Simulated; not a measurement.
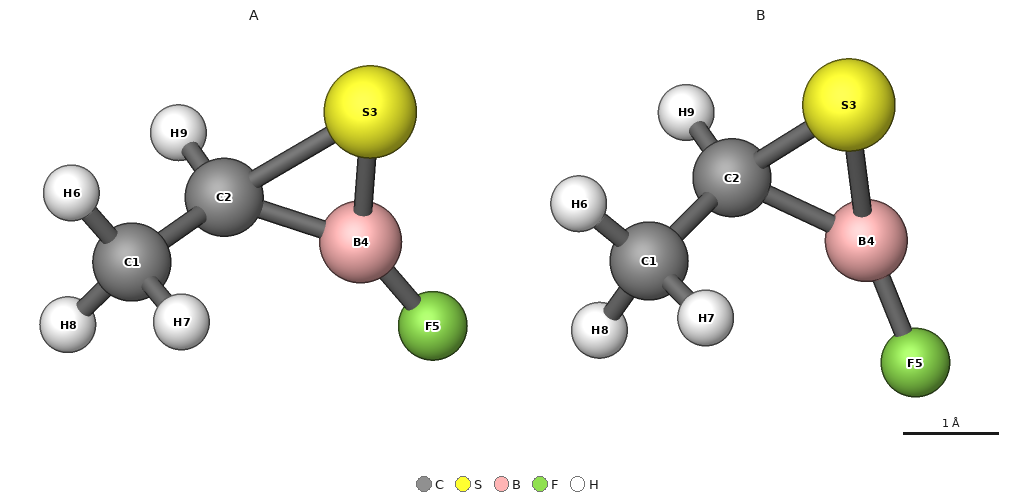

Two geometries of C$_{2}$H$_{4}$BFS (coarse preliminary run), drawn at one scale. One is the start of a relaxation, the other its converged end. The picture is a ball-and-stick view, seen at a tilt.

These are results of an electronic-structure code, RKS PBE-D4/def2-SVP, not measurements. Set-up: force threshold 0.03 eV/Å; at most 200 steps.

Which of the two is the end point?

Answer. Structure A is the relaxed one. The start comes from a force field. F5 moves most after the best rigid fit: 0.48 Å. By element the largest moves are F 0.48 Å, S 0.32 Å, H 0.28 Å, C 0.21 Å, B 0.11 Å. Near-neighbour distances that change, for instance: C2–S3 1.697 → 1.963 Å, S3–B4 1.948 → 1.759 Å, B4–F5 1.443 → 1.324 Å, C2–B4 1.620 → 1.536 Å. Bond angles that change, for instance: C2–B4–S3 55.9° → 72.8°, S3–C2–B4 71.9° → 58.9°, C1–C2–B4 114.9° → 125.1°. Among other motions, torsion angles change about S3–B4 by about 50°. After 6 geometry steps the energy has fallen by 167.3 kJ/mol. Largest force component: 4.1 eV/Å at the start, 0.015 eV/Å at the end.

Time and hardware: the run behind this (9 atoms in its input) needed 15 s (wall time) on 2 threads of Arm Neoverse V1. Command: `dft run in.yaml --threads 2 --pin off --events-out ev --progress --plain --max-ram 4352MiB`. The host was shared with other jobs. The program was a development build.
